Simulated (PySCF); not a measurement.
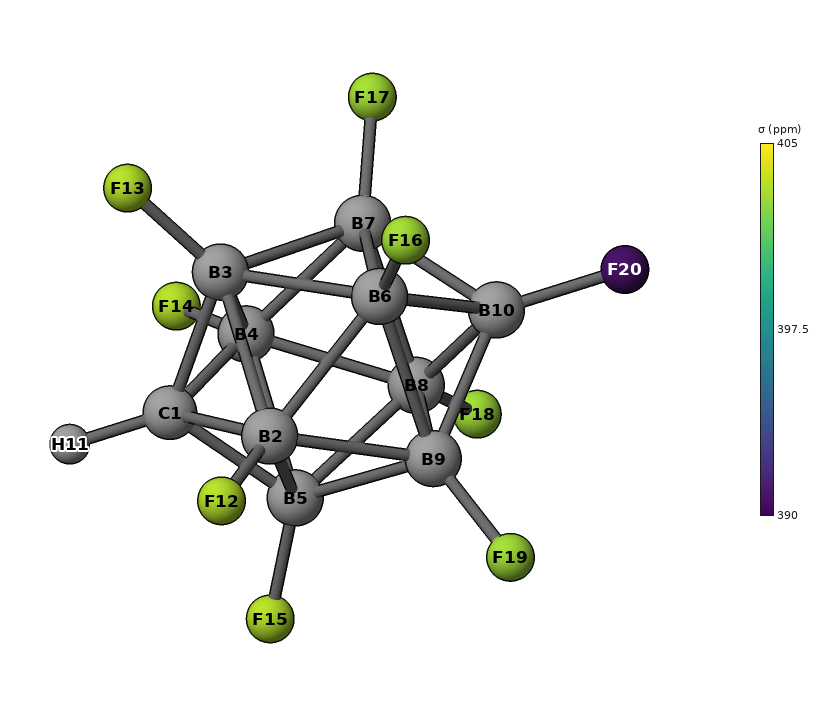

Atoms are coloured by their isotropic NMR shieldings (F only, the others grey). State: charge −1, singlet. The geometry was computed by an optimisation with GFN2-xTB. No frequency run is at hand to confirm it as a minimum. Properties computed with GIAO B97-D/pcSseg-1 NMR shielding, non-relativistic, gas phase (PySCF 2.14.0).

List the isotropic NMR shieldings of the F atoms.

```json
{"atom": "F12", "σ (ppm)": "403.2"}
{"atom": "F13", "σ (ppm)": "403.3"}
{"atom": "F14", "σ (ppm)": "403.3"}
{"atom": "F15", "σ (ppm)": "403.3"}
{"atom": "F16", "σ (ppm)": "402.9"}
{"atom": "F17", "σ (ppm)": "402.9"}
{"atom": "F18", "σ (ppm)": "402.9"}
{"atom": "F19", "σ (ppm)": "402.9"}
{"atom": "F20", "σ (ppm)": "390.8"}
```

The geometry is semi-empirical. Around B such bond lengths and angles can be off by a tenth of an ångström or more and by several degrees, and values that hang on the shape move with them.

Run time: the B97-D/pcSseg-1 NMR shielding run behind this (20 atoms in its input) took 29 s (wall time) on one thread of Arm Neoverse V1, with a peak memory of 0.6 GiB. The host was shared with other jobs, which can slow a run.
